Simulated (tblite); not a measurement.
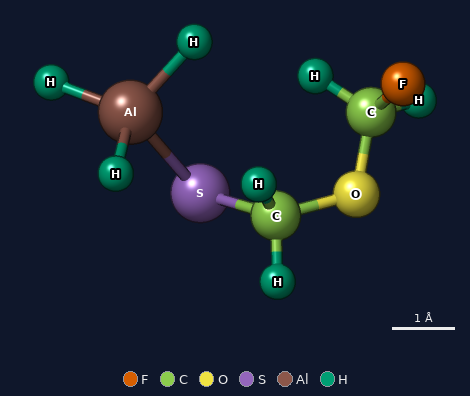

The starting structure (ball-and-stick view, seen on its broad side). Sticks mark near contacts.

# Molecular dynamics, with input and output: C₂H₇AlFOS (charge −1)

System: C₂H₇AlFOS, charge −1, SMILES FCOC[S][AlH3-].
Method: GFN2-xTB Langevin dynamics, gas phase (tblite 0.8.0).

### Input
```
{"job": {"kind": "md", "xc": "GFN2-xTB", "basis": "xTB", "temperature": 600, "steps": 2000, "every": 50}, "charge": -1, "multiplicity": 1}
F      2.114954     1.539218     0.437327
C      1.523147     0.982064    -0.690699
O      1.660467    -0.370878    -0.689066
C      0.576979    -1.076641    -0.107235
S     -0.918544    -1.025888    -1.118078
Al    -2.075930    -0.103897     0.635644
H      2.071535     1.400384    -1.544281
H      0.472584     1.309055    -0.681253
H      0.349083    -0.684640     0.896448
H      0.918036    -2.109827    -0.035180
H     -3.567440     0.032359     0.137438
H     -1.813871    -1.165081     1.809658
H     -1.315388     1.274258     0.931549
```

The first line tells a small driver script what to run in tblite; the rest is the geometry in Å.

Hardware: 1 CPU thread, shared host.

Launched with:
```bash
OMP_NUM_THREADS=1 python <driver script> task.json out
```

### The program's output
```
t/fs     T/K      E/eV
    0.0   500.1   -578.56563
   25.0   475.2   -578.02405
   50.0   463.8   -577.74013
   75.0   476.4   -577.63159
  100.0   603.3   -577.70172
  125.0   493.2   -577.70912
  150.0   459.1   -577.75134
  175.0   553.6   -577.88184
  200.0   371.9   -577.94252
  225.0   411.4   -577.96208
  250.0   403.2   -578.03593
  275.0   408.2   -577.90763
  300.0   464.3   -577.96967
  325.0   343.5   -578.01259
  350.0   516.4   -577.83902
  375.0   440.7   -577.64524
  400.0   638.9   -577.56526
  425.0   459.1   -577.24005
  450.0   585.5   -577.54479
  475.0   694.9   -577.59259
  500.0   800.0   -577.75133
  525.0   948.6   -577.89753
  550.0   833.8   -577.69799
  575.0   525.2   -577.33982
  600.0   577.7   -577.41123
  625.0   684.4   -577.38589
  650.0   456.1   -577.33278
  675.0   502.1   -577.64979
  700.0   500.4   -577.73578
  725.0   568.6   -577.83954
  750.0   416.3   -577.95721
  775.0   416.7   -577.49992
  800.0   668.1   -577.72799
  825.0   649.7   -577.71114
  850.0   487.3   -577.27930
  875.0   735.0   -577.75888
  900.0   599.2   -577.52564
  925.0   658.5   -577.45164
  950.0   668.3   -577.49845
  975.0   698.7   -577.62406
 1000.0   577.8   -576.87633
```

### Trajectory as extended XYZ (Å, eV, eV/Å), 8 of the 41 frames kept, from step=0 to step=40
```
13
Properties=species:S:1:pos:R:3:forces:R:3 step=0 time_fs=0.0 energy=-578.56563 temperature=500.1
F     2.1150    1.5392    0.4373    0.0053   0.0030   0.0050
C     1.5231    0.9821   -0.6907   -0.0039  -0.0009  -0.0043
O     1.6605   -0.3709   -0.6891    0.0041  -0.0026  -0.0029
C     0.5770   -1.0766   -0.1072   -0.0052   0.0015  -0.0051
S    -0.9185   -1.0259   -1.1181   -0.0010   0.0030  -0.0040
Al   -2.0759   -0.1039    0.6356    0.0016  -0.0041   0.0049
H     2.0715    1.4004   -1.5443    0.0018  -0.0004  -0.0003
H     0.4726    1.3091   -0.6813   -0.0047  -0.0025   0.0011
H     0.3491   -0.6846    0.8964   -0.0013  -0.0031   0.0065
H     0.9180   -2.1098   -0.0352    0.0041   0.0025   0.0034
H    -3.5674    0.0324    0.1374    0.0007   0.0004   0.0001
H    -1.8139   -1.1651    1.8097   -0.0023  -0.0016  -0.0005
H    -1.3154    1.2743    0.9315    0.0009   0.0049  -0.0040
13
Properties=species:S:1:pos:R:3:forces:R:3 step=6 time_fs=150.0 energy=-577.75134 temperature=459.1
F     2.2018    1.1800    0.7052    1.3220   0.4425   2.0733
C     1.5371    0.9139   -0.4444    1.0184   1.8537  -0.4441
O     1.5108   -0.3993   -0.5924   -1.2525  -0.7302  -0.8600
C     0.2704   -0.9251   -0.0314    2.2000  -0.8754   0.9841
S    -1.1016   -0.9989   -1.1133   -0.3640   0.2682  -0.3675
Al   -2.5352    0.0678    0.2826   -1.2336   1.0863  -0.3004
H     2.2014    1.4898   -1.1663   -0.9660  -0.8135  -0.1247
H     0.5994    1.4187   -0.2083   -0.7101   0.0177  -0.9067
H     0.1860   -0.4168    0.9454   -0.7588   0.1261  -0.1774
H     0.6023   -1.9372    0.2216   -0.2633  -0.3541  -0.0615
H    -3.8458    0.1167   -0.7339    0.4595   0.1430   0.0964
H    -3.0168   -0.7210    1.4877    0.2366  -0.6966   0.5856
H    -2.0595    1.5406    0.9340    0.3117  -0.4676  -0.4972
13
Properties=species:S:1:pos:R:3:forces:R:3 step=11 time_fs=275.0 energy=-577.90763 temperature=408.2
F     1.5723    1.4297    0.8235   -0.1775   0.1243  -0.9341
C     1.2148    0.6663   -0.3107   -0.4159   0.3100  -0.0179
O     1.2618   -0.6159    0.0345    0.6485  -2.0857   0.3009
C     0.0997   -1.3980    0.3566   -0.6998   1.7715   1.0339
S    -1.1093   -1.4022   -0.9944   -0.4277   0.2499   0.7165
Al   -2.7057   -0.0224    0.1320    0.5243   0.0076   0.6962
H     1.9473    0.8406   -1.1382   -0.1517   0.2629   0.7423
H     0.1982    0.9043   -0.6487   -0.1231   0.7003   0.1796
H    -0.3717   -1.0577    1.3870    0.5866  -0.2814  -1.7189
H     0.4949   -2.3739    0.4854    0.2931  -0.9217   0.0224
H    -4.0558   -0.8121    0.8402    0.7949   0.1905  -0.3724
H    -1.5752    0.7138    1.3470   -0.7707  -0.3674  -0.5243
H    -3.1093    1.0186   -0.9685   -0.0811   0.0392  -0.1242
13
Properties=species:S:1:pos:R:3:forces:R:3 step=17 time_fs=425.0 energy=-577.24005 temperature=459.1
F     1.4409    1.0865    1.0634    0.2410   0.6259   0.3000
C     0.8342    0.3083    0.1052   -1.4875   1.6369  -0.2894
O     1.0347   -0.9538    0.3713   -0.1122  -3.0659   0.1115
C    -0.0263   -1.6235    1.0264   -1.5364   1.5188  -0.9595
S    -1.6606   -1.7647    0.0208    0.6267   0.8307   0.3042
Al   -2.8613    0.3489    0.3010    1.3822  -1.1511   0.2458
H     1.3180    0.4304   -0.8247    0.9199   1.1340  -1.3160
H    -0.2418    0.6778    0.0059    0.8967  -0.5366   0.3908
H    -0.3105   -0.8758    1.8072    0.0491  -1.7143   0.4306
H     0.2222   -2.6743    1.0252    0.1992   0.2238   1.1618
H    -4.2147   -0.4112    0.5239   -0.4374   0.2804  -0.7570
H    -2.6475    0.8536    1.7415    0.3452   0.3960   0.3657
H    -1.8610    1.2941   -0.7340   -1.0866  -0.1785   0.0114
13
Properties=species:S:1:pos:R:3:forces:R:3 step=23 time_fs=575.0 energy=-577.33982 temperature=525.2
F     2.0736    0.2703    1.2933   -0.2267  -0.1809  -0.3519
C     1.3016   -0.0465    0.1505   -1.6335   3.0339   0.4086
O     0.6291   -1.1751    0.2773    1.0437  -0.2597   0.1526
C    -0.5475   -1.2835    1.0135   -1.3138   0.2997   1.5854
S    -1.8728   -1.4535   -0.1567   -0.7424  -0.7460  -0.7917
Al   -2.5200    0.6743    0.1098   -0.7594   2.1273   0.0797
H     1.9843   -0.0797   -0.6728    0.5748  -0.2310  -0.5100
H     0.5815    0.9090   -0.0016    1.1456  -1.4704   0.4103
H    -1.0505   -0.5033    1.7645    2.1652  -0.6812  -1.1113
H    -0.3425   -2.2128    1.5543   -0.6598  -0.1258   0.2788
H    -4.1972    0.5681    0.3363    0.7431  -0.0867   0.0018
H    -1.7184    1.6928    1.3950   -0.2727  -0.9839  -0.3055
H    -2.1254    1.6789   -1.1650   -0.0642  -0.6951   0.1531
13
Properties=species:S:1:pos:R:3:forces:R:3 step=29 time_fs=725.0 energy=-577.83954 temperature=568.6
F     2.1567   -0.1676    1.1753   -0.2009   0.6216  -0.4195
C     1.1723   -0.1157    0.1297   -0.3387  -1.0674   2.2733
O     0.3516   -1.1417    0.4271   -0.2562  -1.7902  -0.3552
C    -1.0483   -1.1044    0.7153    0.6418  -0.6799   1.0868
S    -2.0918   -1.0776   -0.6862   -0.6182   0.0977  -1.0931
Al   -2.6786    1.1273   -0.4765    1.5688   0.1437  -0.0876
H     1.7501   -0.2666   -0.7390    0.5280  -0.1619  -1.2743
H     0.6492    0.7917    0.2061   -0.3862   1.7777  -0.0506
H    -1.3477   -0.2829    1.3806    0.4375  -0.0273   0.0918
H    -1.2260   -2.0989    1.2282    0.2951   0.9678  -0.3114
H    -4.1163    1.1712   -0.9550   -0.6187   0.1926  -0.1831
H    -2.3610    1.2928    1.1197   -0.3349   0.3192  -0.1923
H    -1.4051    1.9975   -1.4460   -0.7175  -0.3936   0.5152
13
Properties=species:S:1:pos:R:3:forces:R:3 step=34 time_fs=850.0 energy=-577.27930 temperature=487.3
F     2.0517   -0.2125    0.4214    0.5296  -1.2348  -0.7335
C     0.7998   -0.2439    0.9335   -1.7011   3.9532   0.1156
O     0.1320   -1.3475    1.2243   -0.4735  -1.8514  -0.8215
C    -1.2285   -1.5357    0.7482   -1.0335  -1.5714   2.1119
S    -1.9425   -1.2225   -0.9324    1.1892  -0.2511   1.0042
Al   -2.3920    1.0595   -0.9297    1.3050  -0.1909   0.2299
H     0.1529    0.4470    0.2910    0.6357  -0.5869  -0.0554
H     0.9319    0.3594    1.8461    0.1008   0.1027   0.6215
H    -1.9532   -0.9758    1.4835    1.2909  -0.6324  -1.0541
H    -1.2921   -2.6948    1.0874   -0.3896   2.1521  -1.1867
H    -3.8380    0.8455   -1.2426   -1.1432   0.2333  -0.1608
H    -1.8529    1.7434    0.3971   -0.3303  -0.1419   0.4468
H    -1.4241    1.7375   -1.9466    0.0199   0.0195  -0.5179
13
Properties=species:S:1:pos:R:3:forces:R:3 step=40 time_fs=1000.0 energy=-576.87633 temperature=577.8
F     1.3916   -0.3797   -0.1572   -0.8139   0.2039  -1.1516
C     0.6275   -0.3113    0.9398   -0.1371  -0.6871   3.2750
O     0.0833   -1.6026    1.3318    1.1208   1.7473  -1.5414
C    -1.1867   -1.8741    0.8395   -1.8877  -2.2691  -0.1695
S    -1.8963   -1.5025   -0.9253    1.5089  -0.6213   1.9217
Al   -2.8709    0.4455   -0.5061   -0.7658   0.9388  -0.1585
H    -0.1912    0.4992    1.1023    1.1125  -1.0298  -1.3732
H     1.4567   -0.0890    1.6942   -1.0478  -0.2362   0.0614
H    -1.9199   -1.5201    1.5722   -0.1999   0.7667  -0.1923
H    -1.3839   -3.0214    0.9295    0.9424   1.4712  -0.3448
H    -3.9443   -0.0927   -1.7413   -0.0430   0.7315   0.5386
H    -3.3485    1.1357    1.0166   -0.0849  -0.9801  -0.4339
H    -1.8852    1.6443   -0.7584    0.2953  -0.0357  -0.4316
```

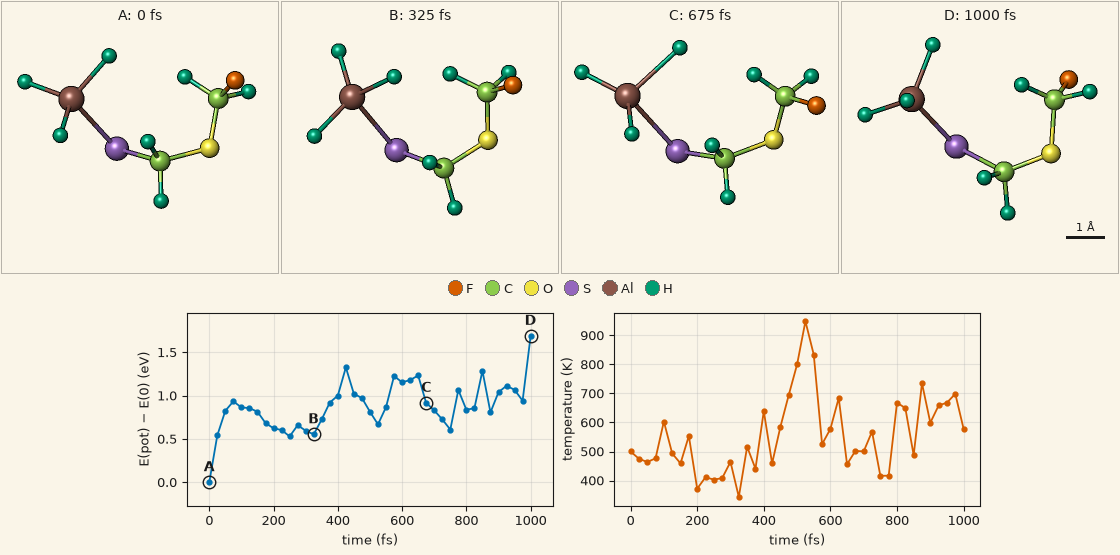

Frames of the molecular dynamics (ball-and-stick, seen at a tilt) above the curves, on which the letters mark them. The trajectory kept here has 41 frames over 1000 fs. The temperature starts at 500 K, ranges from 344 to 949 K and averages 618 K over the second half. The potential energy ends 1.689 eV above its first value. After an unweighted best fit of the last frame on the first, the root-mean-square displacement is 1.23 Å, and H7 has moved furthest (2.44 Å).

### Summary

```json
{"quantity": "outcome", "value": "finished"}
{"quantity": "mean temperature over the second half", "value": "618 K"}
{"quantity": "trajectory", "value": "41 frames kept, 1000 fs"}
{"quantity": "wall time", "value": "11 s"}
{"quantity": "peak memory", "value": "0.18 GiB"}
```

Hardware: one thread of Arm Neoverse V1. The machine was shared with other jobs.
